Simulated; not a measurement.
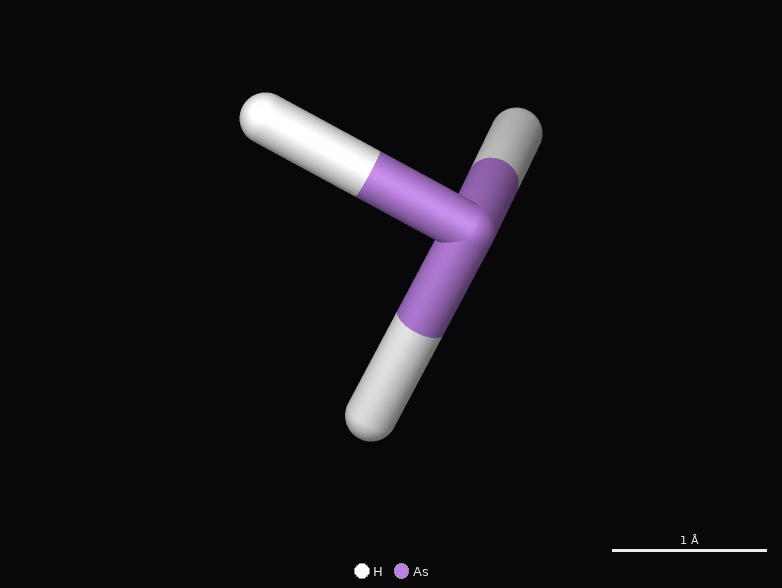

Every bond is drawn as one stick, whatever its order.

The geometry was computed by an optimisation with PBE0-D4/def2-TZVP.

Which formula does it have?

Answer. AsH3, 4 atoms: 1 arsenic and 3 hydrogen.

Give the symmetry (Schoenflies symbol).

Answer. C3v.

The PBE0-D4/def2-TZVP relaxation behind this (4 atoms in its input) needed 0.9 s (wall time) on 8 threads of AMD EPYC 7B13. The host was shared, so the time is rough. The program was a development build.
